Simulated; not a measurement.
Run report: Cl, geometry relaxation (part 1 of 2)

- system: Cl (P6₃/mmc, 2 atoms in the cell)
- method: DFT, PBEsol, plane waves, PAW, spin-polarised

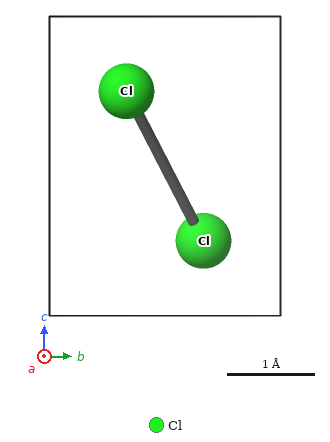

*The input geometry (ball-and-stick view of the cell of the calculation, along the a axis). An atom can appear more than once, as a periodic image.*

Near neighbours in the periodic cell (some may lie outside the picture): Cl has 6 Cl at 2.49 Å.

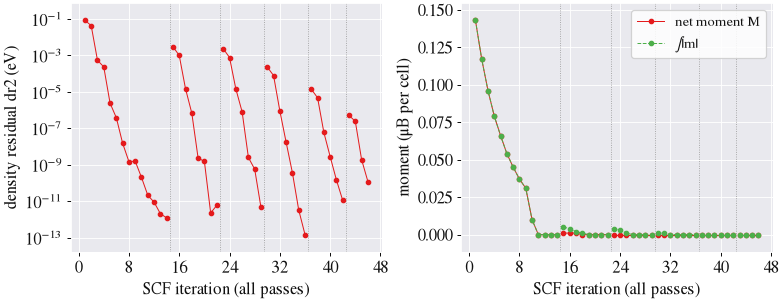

*Convergence of the self-consistent field: density residual dr2 and magnetic moment against the SCF iteration. The dotted lines part the SCF passes of the relaxation: geometry steps, rejected trials and re-solves on a re-selected basis.*

The 6 passes take 4 to 14 iterations each, 46 in all. The net moment goes from 0.1 to 0.0 μB per cell, and ∫|m| falls to zero.

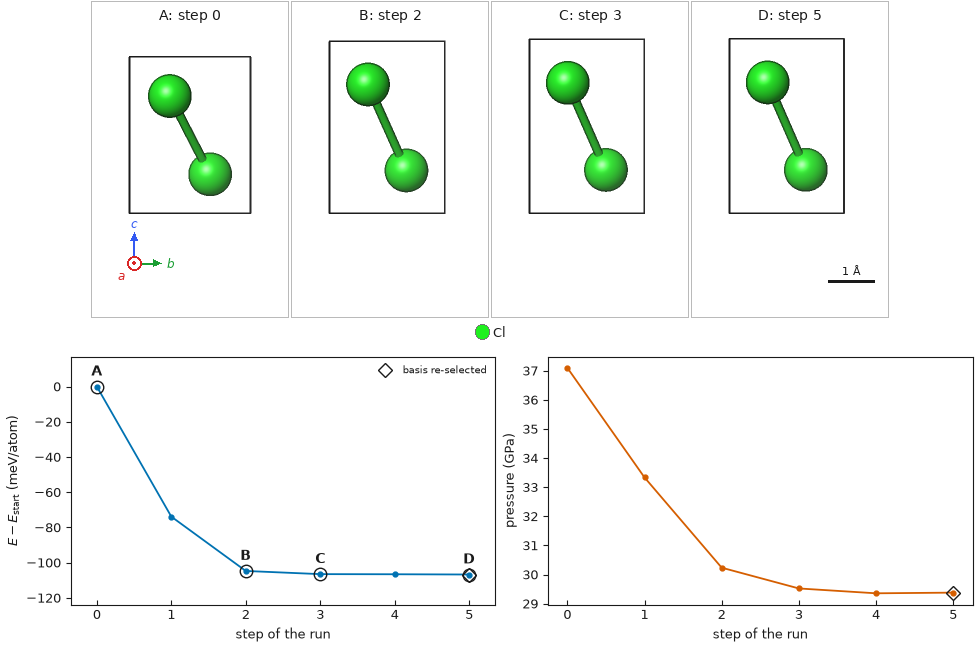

*Frames of the relaxation (ball-and-stick view of the cell of the calculation, along the a axis) above the curves, on which the letters mark them (the first geometry is step 0 here and step 1 in the log).*

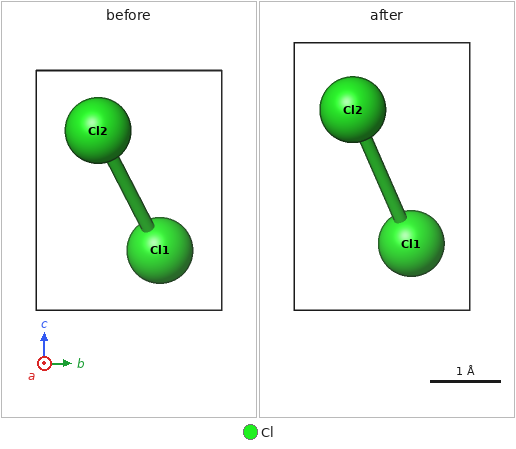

*Before (left) and after (right) the relaxation, at one scale (ball-and-stick view of the cell of the calculation, along the a axis).*

The energy falls by 107 meV per atom in 4 geometry steps. All forces vanish by symmetry, so only the cell relaxes. The pressure goes from 37.10 to 29.38 GPa. No atom moves by more than 0.005 Å relative to the cell. The drawn cell changes at constant volume: a = b 3.095 → 2.930 Å (−5.3 %), c 3.470 → 3.872 Å (+11.6 %). Among the contacts that change: Cl1–Cl1 3.095 → 2.930 Å, Cl1–Cl2 2.491 → 2.571 Å. The space group stays P6_3/mmc (No. 194). A last SCF at the same geometry on a re-selected plane-wave basis shifts the energy by −0.1 meV per atom. (Atoms are counted from 1 in the order of the input.)

The input that produced these results follows, with the program's output.

Input:
```yaml
crystal:
  lattice:
    - [3.0953227024, 0.0, 0.0]
    - [-1.5476613512, 2.6806280932, 0.0]
    - [0.0, 0.0, 3.4701937617]
  atoms:
    - { symbol: Cl, position: [0.3333333333, 0.6666666667, 0.25], spin: 0.2 }
    - { symbol: Cl, position: [0.6666666667, 0.3333333333, 0.75], spin: 0.2 }
kpoints:
  mp_grid: { grid: [15, 15, 8] }
scf:
  occupations: { method: fermi_dirac, width: 0.08 }
hamiltonian:
  xc: pbesol
  pseudopotentials: { kind: paw }
output:
  forces: true
  stress: true
relax:
  f_tol: 0.1
  max_steps: 30
  cell: { stress_tol: 0.21, fix: [volume] }
  max_displacement: 0.1
magnetization:
  spin_polarized: true
```

Launch command:
```bash
dft run input.yaml --threads 1 --pin off --max-ram 2048MiB --backend cpu --events-out ev --progress --plain --runs-dir out
```

The program's output:
```
Engine: dft, aarch64-unknown-linux-gnu
Pseudopotentials: kind: paw
Pseudopotential: Cl, paw, valence charge 7, recommended cutoff 420 eV (normal), Cl.paw
Functional definition: PBEsol
  exchange = pbesol_x
  correlation = pbesol_c
Crystal: 2 atoms, lattice volume = 28.794 Å³
Basis set: ecut = 420 eV, 563 PW (Γ), exchange–correlation on 48×48×48 points (8 copies of the dense FFT grid, shifted against one another)
Bands: 12, of which v1, the nominal top of the filled ones, is band 7 counted from 1 (6 counted from 0)
Symmetry: 24 space group operations
Space group: P63/mmc (ITA 194), of the structure as read, at distance tolerance 3.1e-5 Å
Magnetic group: BNS 194.263 (UNI 1493), of the structure as read, at distance tolerance 3.1e-5 Å
k-points: 135 of 1800
Non-local potential: Cl, projectors of the file, l = 0: 2, l = 1: 2, l = 2: 2
PAW form: soft (Blöchl's): semilocal exchange-correlation on the pseudo side does not see the compensation charge
PAW frozen core: Cl, regenerated for the run's functional, and the local potential with it (the file was generated under x = pbe(κ = 0.804, μ = 0.2195149727645171), c = pbe(β = 0.06672455060314922))
PAW one-centre angular grid: Cl, 110 points (default); XC on 64 Gauss nodes
Initial density: superposition of atomic densities (chi_scale 0.1, normalization cell)
Starting moments: Σ|m| = 0.4 μB on 2 of 2 sites
Initial wavefunctions: pseudopotential atomic-orbital guess
Functional: x = pbesol(κ = 0.804, μ = 0.12345679012345678), c = pbesol(β = 0.046)
iter 1 solved again at ethr=6.19e-4 eV; its pass at ethr=3.10e-3 eV (dr2=8.67e-2 eV) is discarded
SCF iter   1: F=—  HF=-2119.356151 eV  |F-HF|=—  |Δ(HF+E_count)|=         —  Δρ=1.42e-2 (↑1.33e-2 ↓1.42e-2)  dr2=8.52e-2  dr2_m=8.54e-3  M=0.143 μB ∫|m|=0.143 μB  β_m=0.30  ethr=6.19e-4  ⟨swp⟩=1.0  Hψ=26755  notcnv=0
preconditioner: auto → none  [metal: Δε(μ)=0.022 eV  Ē_g=15.729 eV  σ=0.080 eV  W_gap=0.07  n_scr=8 (ndim 8)  ℏωp=25.9 eV  f_vac=0.000  D(μ)=1.47/eV (n_scr^D=20)  sad-step TF]
SCF iter   2: F=—  HF=-2119.347081 eV  |F-HF|=—  |Δ(HF+E_count)|=   9.07e-3  Δρ=1.04e-2 (↑9.51e-3 ↓1.04e-2)  dr2=4.35e-2  dr2_m=5.67e-3  M=0.117 μB ∫|m|=0.117 μB  β_m=0.30  ethr=6.08e-4  ⟨swp⟩=1.0  Hψ=3252  notcnv=0
SCF iter   3: F=—  HF=-2119.337257 eV  |F-HF|=—  |Δ(HF+E_count)|=   9.82e-3  Δρ=4.01e-3 (↑3.83e-3 ↓4.01e-3)  dr2=5.46e-4  dr2_m=3.77e-3  M=0.096 μB ∫|m|=0.096 μB  β_m=0.30  ethr=3.11e-4  ⟨swp⟩=3.0  Hψ=5957  notcnv=0
SCF iter   4: F=—  HF=-2119.339084 eV  |F-HF|=—  |Δ(HF+E_count)|=   1.83e-3  Δρ=3.23e-3 (↑3.13e-3 ↓3.23e-3)  dr2=2.36e-4  dr2_m=2.54e-3  M=0.079 μB ∫|m|=0.079 μB  β_m=0.30  ethr=3.90e-6  ⟨swp⟩=1.0  Hψ=3241  notcnv=0
SCF iter   5: F=—  HF=-2119.340321 eV  |F-HF|=—  |Δ(HF+E_count)|=   1.24e-3  Δρ=2.58e-3 (↑2.58e-3 ↓2.53e-3)  dr2=2.42e-6  dr2_m=1.72e-3  M=0.066 μB ∫|m|=0.066 μB  β_m=0.30  ethr=1.69e-6  ⟨swp⟩=2.0  Hψ=4928  notcnv=0
SCF iter   6: F=—  HF=-2119.341035 eV  |F-HF|=—  |Δ(HF+E_count)|=   7.14e-4  Δρ=2.12e-3 (↑2.12e-3 ↓2.10e-3)  dr2=3.80e-7  dr2_m=1.17e-3  M=0.054 μB ∫|m|=0.054 μB  β_m=0.30  ethr=1.73e-8  ⟨swp⟩=2.0  Hψ=5158  notcnv=0
SCF iter   7: F=—  HF=-2119.341510 eV  |F-HF|=—  |Δ(HF+E_count)|=   4.75e-4  Δρ=1.74e-3 (↑1.74e-3 ↓1.74e-3)  dr2=1.52e-8  dr2_m=8.00e-4  M=0.045 μB ∫|m|=0.045 μB  β_m=0.30  ethr=2.71e-9  ⟨swp⟩=2.0  Hψ=5267  notcnv=0
SCF iter   8: F=—  HF=-2119.341829 eV  |F-HF|=—  |Δ(HF+E_count)|=   3.19e-4  Δρ=1.44e-3 (↑1.44e-3 ↓1.44e-3)  dr2=1.49e-9  dr2_m=5.48e-4  M=0.037 μB ∫|m|=0.037 μB  β_m=0.30  ethr=1.09e-10  ⟨swp⟩=3.0  Hψ=7168  notcnv=0
Mixer restart at iter 8: flushing history
spin-set hold released at iteration 8 (site moments contracting): the magnetisation degrees of freedom join the quasi-Newton model from the next iteration; the mixer history was flushed
SCF iter   9: F=—  HF=-2119.342044 eV  |F-HF|=—  |Δ(HF+E_count)|=   2.15e-4  Δρ=1.19e-3 (↑1.19e-3 ↓1.19e-3)  dr2=1.58e-9  dr2_m=3.77e-4  M=0.031 μB ∫|m|=0.031 μB  β_m=0.45  ethr=1.06e-11  ⟨swp⟩=3.6  Hψ=8298  notcnv=0
SCF iter  10: F=—  HF=-2119.342461 eV  |F-HF|=—  |Δ(HF+E_count)|=   4.17e-4  Δρ=3.84e-4 (↑3.83e-4 ↓3.84e-4)  dr2=2.03e-10  dr2_m=3.88e-5  M=0.010 μB ∫|m|=0.010 μB  β_m=0.82  ethr=1.06e-11  ⟨swp⟩=4.0  Hψ=9312  notcnv=0
SCF iter  11: F=—  HF=-2119.342509 eV  |F-HF|=—  |Δ(HF+E_count)|=   4.85e-5  Δρ=2.51e-5 (↑2.51e-5 ↓2.49e-5)  dr2=2.13e-11  dr2_m=1.65e-7  M=0.000 μB ∫|m|=0.000 μB  β_m=0.91  ethr=1.45e-12  ⟨swp⟩=5.2  Hψ=10395  notcnv=0
SCF iter  12: F=—  HF=-2119.342510 eV  |F-HF|=—  |Δ(HF+E_count)|=   3.05e-7  Δρ=2.17e-6 (↑2.03e-6 ↓2.17e-6)  dr2=8.92e-12  dr2_m=1.16e-9  M=0.000 μB ∫|m|=0.000 μB  β_m=0.96  ethr=1.00e-12  ⟨swp⟩=4.0  Hψ=10117  notcnv=0
SCF iter  13: F=—  HF=-2119.342510 eV  |F-HF|=—  |Δ(HF+E_count)|=   1.39e-9  Δρ=4.34e-7 (↑4.34e-7 ↓3.95e-7)  dr2=2.09e-12  dr2_m=4.47e-11  M=0.000 μB ∫|m|=0.000 μB  β_m=0.98  ethr=1.00e-12  ⟨swp⟩=2.9  Hψ=7145  notcnv=0
SCF iter  14: F=-2119.342510 eV  HF=-2119.342510 eV  |F-HF|=0.00e0  |Δ(HF+E_count)|=  6.18e-11  Δρ=4.56e-8 (↑4.13e-8 ↓4.56e-8)  dr2=1.22e-12  dr2_m=9.74e-14  M=0.000 μB ∫|m|=0.000 μB  ethr=1.00e-12  ⟨swp⟩=2.0  Hψ=6208  notcnv=0
WARN: the starting moments were not kept: the SCF closed with an absolute magnetisation of 4.1e-7 μB, where they sum to 0.4 μB in size (2 sites). That is at most 0.1 of that sum. Measured as dr2_m measures the in/out step, that magnetisation stands 4.1e-14 eV from none, at or under the dr2_threshold of 1.0e-7 eV: it is no larger than a step whose dr2_m would equal this threshold. The system may hold no moment; this SCF shows only that its start led to no more than that. To try another start: raise the starting moments (crystal.atoms[].spin, magnetization.per_species, magnetization.initial_magnetization, or on a non-collinear deck that types none of these the spinor_matrix: blocks that start its atoms; where the total moment is fixed, keep their sum and leave initial_magnetization as it is; typed ones take the place of any that the run laid by itself, positive ones on a crystal's lanthanoids without a Hubbard term where scf.initial_density.shell_occupations: [] is typed) or, if the notice of its spin-set hold's release reads "site moments contracting" or "site moments show no strong build", lengthen the hold (scf.mixing.spin_hold: { on: { confirm: 4 } }). Each may lead to a state that holds a moment. A second SCF, from the converged charge density, with the starting moments and any scf.initial_density.shell_occupations laid on it anew, would have followed, and was not run: the deck does not ask for one (magnetization.retry_lost_moments is false, the default). To let it run, set magnetization.retry_lost_moments: true and run the deck again, where that key's refused combinations let it; where memory then withholds it, that run's warning says so.
SCF 1 converged in 14 iterations: F = -2119.342510 eV  dr2 = 1.22e-12
  greatest PAW one-centre occupation: 0.930 electrons in one spin orbital (limit 2), on the Cl atom at site 1 (counted from 0), in its partial waves of l = 0
relax step   1: F+E_penalty+E_count = -2119.34250965 eV  Δ(F+E_penalty+E_count) = +0.000e0 eV  max|allowed force component| = 2.359e-16 eV/Å  Δτ_max = 0.0000 Å  P = +37.101 GPa  Ω = 28.794 Å³  fix = [volume]  reactions: volume +37.101 GPa  (14 SCF iters, dr2 threshold 1.00e-7 eV, accepted)
Basis set: ecut = 420 eV, 541 PW (Γ), exchange–correlation on 48×48×48 points (8 copies of the dense FFT grid, shifted against one another)
Initial density: handed on by an earlier stage of this run
Starting moments: Σ|m| = 0.4 μB on 2 of 2 sites; this step starts from the density that it was given
Initial wavefunctions: those handed on with the density
iter 1 solved again at ethr=2.48e-5 eV; its pass at ethr=3.10e-3 eV (dr2=3.47e-3 eV) is discarded
SCF iter   1: F=—  HF=-2119.491232 eV  |F-HF|=—  |Δ(HF+E_count)|=         —  Δρ=2.07e-3 (↑1.96e-3 ↓2.07e-3)  dr2=3.06e-3  dr2_m=2.93e-5  M=0.001 μB ∫|m|=0.005 μB  β_m=0.30  ethr=2.48e-5  ⟨swp⟩=1.8  Hψ=25809  notcnv=0
preconditioner: auto → none  [metal: Δε(μ)=0.006 eV  Ē_g=15.688 eV  σ=0.080 eV  W_gap=0.02  n_scr=8 (ndim 8)  ℏωp=25.9 eV  f_vac=0.000  D(μ)=1.63/eV (n_scr^D=20)]
SCF iter   2: F=—  HF=-2119.490515 eV  |F-HF|=—  |Δ(HF+E_count)|=   7.18e-4  Δρ=1.25e-3 (↑1.17e-3 ↓1.25e-3)  dr2=1.00e-3  dr2_m=1.68e-5  M=0.001 μB ∫|m|=0.004 μB  β_m=0.50  ethr=2.19e-5  ⟨swp⟩=1.0  Hψ=3240  notcnv=0
SCF iter   3: F=—  HF=-2119.490218 eV  |F-HF|=—  |Δ(HF+E_count)|=   2.96e-4  Δρ=1.95e-4 (↑1.95e-4 ↓1.86e-4)  dr2=1.49e-5  dr2_m=2.34e-6  M=0.001 μB ∫|m|=0.002 μB  β_m=0.62  ethr=7.14e-6  ⟨swp⟩=2.0  Hψ=5160  notcnv=0
SCF iter   4: F=—  HF=-2119.490225 eV  |F-HF|=—  |Δ(HF+E_count)|=   6.75e-6  Δρ=4.84e-5 (↑4.84e-5 ↓4.08e-5)  dr2=6.84e-7  dr2_m=3.06e-7  M=0.000 μB ∫|m|=0.001 μB  β_m=0.69  ethr=1.07e-7  ⟨swp⟩=2.0  Hψ=5141  notcnv=0
iter 5 did not close the SCF: its close was put off for a magnetic moment that had not settled (scf_convergence_deferred on its scf_iter line)
SCF iter   5: F=-2119.490225 eV  HF=-2119.490225 eV  |F-HF|=5.01e-8  |Δ(HF+E_count)|=   2.14e-7  Δρ=1.51e-5 (↑1.39e-5 ↓1.51e-5)  dr2=2.36e-9  dr2_m=5.46e-8  M=0.000 μB ∫|m|=0.000 μB  β_m=0.85  ethr=1.43e-9  ⟨swp⟩=4.0  Hψ=10009  notcnv=0
iter 6 did not close the SCF: its close was put off for a magnetic moment that had not settled (scf_convergence_deferred on its scf_iter line)
SCF iter   6: F=-2119.490225 eV  HF=-2119.490225 eV  |F-HF|=9.48e-10  |Δ(HF+E_count)|=   7.69e-8  Δρ=4.18e-6 (↑4.18e-6 ↓2.65e-6)  dr2=1.53e-9  dr2_m=2.80e-9  M=0.000 μB ∫|m|=0.000 μB  β_m=0.92  ethr=1.68e-11  ⟨swp⟩=1.0  Hψ=11087  notcnv=0
iter 7 did not close the SCF: its close was put off for a magnetic moment that had not settled (scf_convergence_deferred on its scf_iter line)
SCF iter   7: F=-2119.490225 eV  HF=-2119.490225 eV  |F-HF|=1.62e-10  |Δ(HF+E_count)|=   2.78e-9  Δρ=9.81e-7 (↑9.81e-7 ↓9.10e-7)  dr2=2.27e-12  dr2_m=2.35e-10  M=0.000 μB ∫|m|=0.000 μB  β_m=0.96  ethr=1.10e-11  ⟨swp⟩=1.0  Hψ=9473  notcnv=0
SCF iter   8: F=-2119.490225 eV  HF=-2119.490225 eV  |F-HF|=2.27e-12  |Δ(HF+E_count)|=  2.97e-10  Δρ=1.37e-7 (↑6.02e-8 ↓1.37e-7)  dr2=6.16e-12  dr2_m=1.20e-12  M=0.000 μB ∫|m|=0.000 μB  ethr=1.00e-12  ⟨swp⟩=1.0  Hψ=9446  notcnv=0
the starting moments were not kept: the SCF closed with an absolute magnetisation of 2.0e-6 μB, where they sum to 0.4 μB in size (2 sites). That is at most 0.1 of that sum. Measured as dr2_m measures the in/out step, that magnetisation stands 9.4e-13 eV from none, at or under the dr2_threshold of 2.0e-7 eV: it is no larger than a step whose dr2_m would equal this threshold.
SCF 2 converged in 8 iterations: F = -2119.490225 eV  dr2 = 6.16e-12
  greatest PAW one-centre occupation: 0.928 electrons in one spin orbital (limit 2), on the Cl atom at site 1 (counted from 0), in its partial waves of l = 0
relax step   2: F+E_penalty+E_count = -2119.49022540 eV  Δ(F+E_penalty+E_count) = -1.477e-1 eV  max|allowed force component| = 1.110e-16 eV/Å  Δτ_max = 0.0000 Å  P = +33.336 GPa  Ω = 28.794 Å³  energy of the carried Pulay correction = +4.486e-6 eV  fix = [volume]  reactions: volume +33.336 GPa  (8 SCF iters, dr2 threshold 2.00e-7 eV, accepted)
Basis set: ecut = 420 eV, 565 PW (Γ), exchange–correlation on 48×48×48 points (8 copies of the dense FFT grid, shifted against one another)
iter 1 solved again at ethr=1.98e-5 eV; its pass at ethr=3.10e-3 eV (dr2=2.77e-3 eV) is discarded
```

The run behind this (2 atoms in its input) took 36 s of wall time on one thread of Arm Neoverse V1, with a peak memory of 0.34 GiB. The host was shared with other jobs. The program was a development build.
